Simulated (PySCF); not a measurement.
```yaml
atoms:
  - { symbol: C, position_ang: [3.3870, -0.0441, -0.3967] }
  - { symbol: N, position_ang: [2.1397, -0.7524, -0.3354] }
  - { symbol: Si, position_ang: [0.7622, -0.2518, 0.5363] }
  - { symbol: N, position_ang: [0.0282, 1.2121, -0.0340] }
  - { symbol: Si, position_ang: [-1.6385, 1.5181, -0.3939] }
  - { symbol: C, position_ang: [-2.6779, 0.1779, 0.4497] }
  - { symbol: Si, position_ang: [-1.9238, -1.5441, 0.2166] }
  - { symbol: O, position_ang: [-0.3114, -1.4536, 0.3552] }
  - { symbol: H, position_ang: [3.5576, 0.4038, -1.3824] }
  - { symbol: H, position_ang: [4.2281, -0.7063, -0.1716] }
  - { symbol: H, position_ang: [3.3713, 0.7523, 0.3430] }
  - { symbol: H, position_ang: [2.1004, -1.5604, -0.9329] }
  - { symbol: H, position_ang: [1.0569, -0.1179, 1.9642] }
  - { symbol: H, position_ang: [0.6617, 1.9669, -0.2356] }
  - { symbol: H, position_ang: [-1.9481, 2.8587, 0.1313] }
  - { symbol: H, position_ang: [-1.8577, 1.4978, -1.8514] }
  - { symbol: H, position_ang: [-2.7371, 0.3962, 1.5156] }
  - { symbol: H, position_ang: [-3.6984, 0.2064, 0.0740] }
  - { symbol: H, position_ang: [-2.1774, -2.0729, -1.1257] }
  - { symbol: H, position_ang: [-2.3280, -2.4758, 1.2710] }
```

Geometry: GFN2-xTB.

Computed with PBE0/pcSseg-1, SCF density, gas phase, non-relativistic (PySCF 2.14.0).

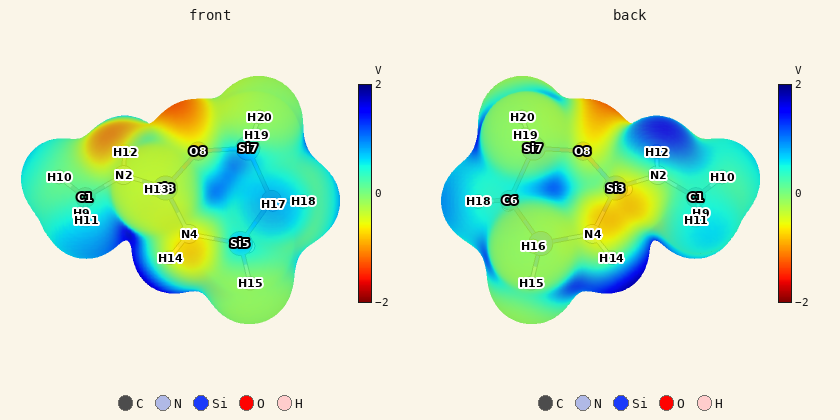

C$_{2}$H$_{12}$N$_{2}$OSi$_{3}$. The electrostatic potential painted on the density surface at 0.002 e/bohr³, seen from the front and from behind; the colour scale runs from red (negative) to blue (positive).

**Where is the surface potential most negative and most positive?**

The most negative region (about −1.2 V, or −28 kcal/mol for a unit charge) lies over O8, the most positive (about +1.7 V, or +39 kcal/mol for a unit charge) over Si3 and H14. O8 is a likely acceptor of a hydrogen bond.

**What dipole moment does the calculation give?**

Its dipole moment is 1.27 D.

Time and hardware: the PBE0/pcSseg-1 NMR shielding run behind this (20 atoms in its input) took 73 s on one thread of Arm Neoverse V1, with a peak memory of 1 GiB. The host was shared with other jobs.
